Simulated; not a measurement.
# Single-point calculation, with input and output: CH₃AlClI

The run: single-point calculation of CH₃AlClI, multiplicity 3, SMILES [CH3][Al]([Cl])[I]. Method and program: CCSD(T)/def2-SVP, UHF, core potentials def2-SVP.

The run did not end well. The geometry is that of the parent species in another charge or spin state. The geometry comes from this level: PBE0-D4/def2-TZVP.

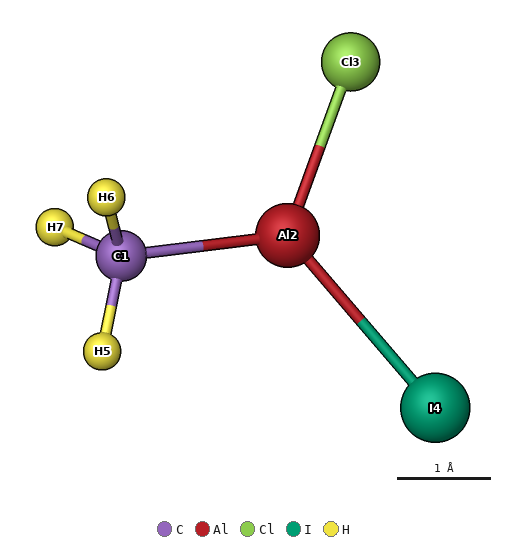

*The structure as given in the input (ball-and-stick view, seen at a tilt; atoms are numbered from 1 in the order of the input). Sticks mark near contacts.*

Bond lengths as drawn: Al–C 1.93 Å, Al–Cl 2.09 Å, Al–I 2.47 Å and C–H 1.09 Å.

### Input
```yaml
crystal:
  periodic: [false, false, false]
  atoms:
    - {symbol: C, position_ang: [-0.031200, 0.994000, -0.036600]}
    - {symbol: Al, position_ang: [0.097700, -0.931100, 0.054100]}
    - {symbol: Cl, position_ang: [1.681800, -1.843800, 1.073500]}
    - {symbol: I, position_ang: [-1.553200, -2.430300, -0.997100]}
    - {symbol: H, position_ang: [-0.904700, 1.316400, -0.605300]}
    - {symbol: H, position_ang: [-0.094200, 1.415900, 0.970600]}
    - {symbol: H, position_ang: [0.865000, 1.410900, -0.504800]}
basis:
  gaussian:
    orbitals: def2-SVP
magnetization:
  spin_polarized: true
  initial_magnetization: 2
correlation:
  method: ccsd_t
  frozen_orbitals: {Al: 5, C: 1, Cl: 5, H: 0, I: 4}
accuracy: high
scf:
  omitted_lower_state_checks: [cluster_reference, increment]
```

Hardware: 1 thread of Arm Neoverse V1, 24 GiB of memory available, shared host.

Launched with:
```bash
dft run job.yaml --threads 1 --pin off --max-ram 2610MiB --events-out events.jsonl --progress --plain --runs-dir runs
```

### What the program printed
```
Functional definition: HF
  name "HF"
  exchange = exact_x
  correlation = 0
these checks for a lower state are left out or cut short: cluster_reference, increment
2013 factors; integrals over basis functions are off by at most 5.0e-9 eV
mean field evaluation 1: about -28224.8435 eV, gradient 2.1e1 eV
mean field evaluation 2: about -28224.9191 eV, gradient 2.1e1 eV
mean field evaluation 4: about -28228.0142 eV, gradient 2.3e0 eV
mean field evaluation 8: about -28228.1809 eV, gradient 2.6e-1 eV
mean field evaluation 16: about -28228.1861 eV, gradient 4.7e-2 eV
mean field evaluation 32: about -28228.6634 eV, gradient 3.2e-3 eV
mean field evaluation 64: about -28228.5590 eV, gradient 3.3e0 eV
mean field evaluation 96: about -28228.6578 eV, gradient 4.2e-1 eV
mean field evaluation 128: about -28228.6229 eV, gradient 4.5e-2 eV
mean field evaluation 160: about -28226.1513 eV, gradient 1.3e1 eV
mean field evaluation 192: about -28228.6623 eV, gradient 1.4e-1 eV
mean field evaluation 224: about -28228.1851 eV, gradient 8.4e-2 eV
mean field -28228.66341763 eV, -1037.3842465227 hartree, gradient 1.8e-8 eV, S^2 2.018861; 14 other end points of the search recorded, 0 dependent functions left out
15 core orbitals not correlated: weight in the atoms' cores, before any rotation towards them, 1.000 or more for the frozen orbitals, at most 0.000 for the correlated occupied ones
reference -28228.66341763 eV, -1037.3842465227 hartree; 18, 16 occupied and 58, 60 virtual orbitals, 2013 factors
second order -11.82583362 eV of doubles, -0.00000000 eV of singles
cycle   1  -12.69776759 eV  change   -8.7e-1 eV  update   7.5e-2
cycle   2  -13.00498626 eV  change   -3.1e-1 eV  update   2.8e-2
cycle   3  -13.05240892 eV  change   -4.7e-2 eV  update   1.7e-2
cycle   4  -13.05476631 eV  change   -2.4e-3 eV  update   1.2e-2
cycle   5  -13.05584802 eV  change   -1.1e-3 eV  update   9.9e-3
cycle   6  -13.06094371 eV  change   -5.1e-3 eV  update   8.1e-3
cycle   7  -13.06761273 eV  change   -6.7e-3 eV  update   6.5e-3
cycle   8  -13.07058382 eV  change   -3.0e-3 eV  update   4.7e-3
cycle   9  -13.07201058 eV  change   -1.4e-3 eV  update   3.2e-3
cycle  10  -13.07239149 eV  change   -3.8e-4 eV  update   2.1e-3
cycle  11  -13.07338983 eV  change   -1.0e-3 eV  update   1.4e-3
cycle  12  -13.07356190 eV  change   -1.7e-4 eV  update   9.1e-4
cycle  13  -13.07352676 eV  change    3.5e-5 eV  update   6.2e-4
cycle  14  -13.07344932 eV  change    7.7e-5 eV  update   4.9e-4
cycle  15  -13.07342362 eV  change    2.6e-5 eV  update   3.7e-4
cycle  16  -13.07359195 eV  change   -1.7e-4 eV  update   2.9e-4
cycle  17  -13.07373931 eV  change   -1.5e-4 eV  update   2.2e-4
cycle  18  -13.07373779 eV  change    1.5e-6 eV  update   1.8e-4
cycle  19  -13.07367299 eV  change    6.5e-5 eV  update   1.5e-4
cycle  20  -13.07364634 eV  change    2.7e-5 eV  update   1.4e-4
cycle  21  -13.07363441 eV  change    1.2e-5 eV  update   1.4e-4
cycle  22  -13.07364187 eV  change   -7.5e-6 eV  update   1.4e-4
cycle  23  -13.07364085 eV  change    1.0e-6 eV  update   1.4e-4
cycle  24  -13.07361737 eV  change    2.3e-5 eV  update   1.4e-4
cycle  25  -13.07359328 eV  change    2.4e-5 eV  update   1.4e-4
cycle  26  -13.07358856 eV  change    4.7e-6 eV  update   1.3e-4
cycle  27  -13.07358613 eV  change    2.4e-6 eV  update   1.3e-4
cycle  28  -13.07359115 eV  change   -5.0e-6 eV  update   1.3e-4
cycle  29  -13.07359950 eV  change   -8.4e-6 eV  update   1.3e-4
cycle  30  -13.07360363 eV  change   -4.1e-6 eV  update   1.3e-4
cycle  31  -13.07359810 eV  change    5.5e-6 eV  update   1.3e-4
cycle  32  -13.07365693 eV  change   -5.9e-5 eV  update   1.3e-4
cycle  33  -13.07368855 eV  change   -3.2e-5 eV  update   1.3e-4
cycle  34  -13.07367995 eV  change    8.6e-6 eV  update   1.3e-4
cycle  35  -13.07400160 eV  change   -3.2e-4 eV  update   1.2e-4
cycle  36  -13.07481392 eV  change   -8.1e-4 eV  update   2.0e-4
cycle  37  -13.07448358 eV  change    3.3e-4 eV  update   5.6e-4
cycle  38  -13.07437765 eV  change    1.1e-4 eV  update   4.1e-4
cycle  39  -13.07424990 eV  change    1.3e-4 eV  update   3.7e-4
cycle  40  -13.07577163 eV  change   -1.5e-3 eV  update   3.0e-4
cycle  41  -13.07349840 eV  change    2.3e-3 eV  update   9.8e-4
cycle  42  -13.07653529 eV  change   -3.0e-3 eV  update   2.0e-4
cycle  43  -13.07356996 eV  change    3.0e-3 eV  update   1.2e-3
cycle  44  -13.07536394 eV  change   -1.8e-3 eV  update   3.4e-4
cycle  45  -13.07488862 eV  change    4.8e-4 eV  update   4.6e-4
cycle  46  -13.07468118 eV  change    2.1e-4 eV  update   2.1e-4
cycle  47  -13.07457673 eV  change    1.0e-4 eV  update   9.1e-5
cycle  48  -13.07462887 eV  change   -5.2e-5 eV  update   3.5e-5
cycle  49  -13.07452022 eV  change    1.1e-4 eV  update   5.6e-5
cycle  50  -13.07464787 eV  change   -1.3e-4 eV  update   1.0e-5
cycle  51  -13.07442767 eV  change    2.2e-4 eV  update   5.9e-5
cycle  52  -13.07459841 eV  change   -1.7e-4 eV  update   4.7e-5
cycle  53  -13.07453534 eV  change    6.3e-5 eV  update   3.0e-5
cycle  54  -13.07453672 eV  change   -1.4e-6 eV  update   1.5e-6
cycle  55  -13.07453671 eV  change    1.4e-8 eV  update   1.0e-6
cycle  56  -13.07453590 eV  change    8.1e-7 eV  update   6.4e-7
cycle  57  -13.07453542 eV  change    4.7e-7 eV  update   3.4e-7
cycle  58  -13.07453530 eV  change    1.3e-7 eV  update   1.9e-7
cycle  59  -13.07453508 eV  change    2.1e-7 eV  update   1.2e-7
cycle  60  -13.07453497 eV  change    1.2e-7 eV  update   8.0e-8
cycle  61  -13.07453486 eV  change    1.1e-7 eV  update   5.1e-8
cycle  62  -13.07453483 eV  change    2.7e-8 eV  update   3.1e-8
cycle  63  -13.07453479 eV  change    3.3e-8 eV  update   2.6e-8
cycle  64  -13.07453477 eV  change    2.4e-8 eV  update   1.8e-8
cycle  65  -13.07453474 eV  change    3.3e-8 eV  update   1.3e-8
cycle  66  -13.07453472 eV  change    1.9e-8 eV  update   7.1e-9
cycle  67  -13.07453471 eV  change    5.7e-9 eV  update   4.6e-9
cycle  68  -13.07453471 eV  change    1.8e-9 eV  update   3.3e-9
cycle  69  -13.07453471 eV  change    2.2e-9 eV  update   2.8e-9
cycle  70  -13.07453471 eV  change    3.9e-9 eV  update   2.3e-9
cycle  71  -13.07453470 eV  change    3.5e-9 eV  update   1.5e-9
```

### What the run reported

| quantity | value |
| --- | --- |
| outcome | stopped at the time limit |
| wall time | 5.3 min |
| peak memory | 1 GiB |

The run was cut off by its time limit, so the output is incomplete.
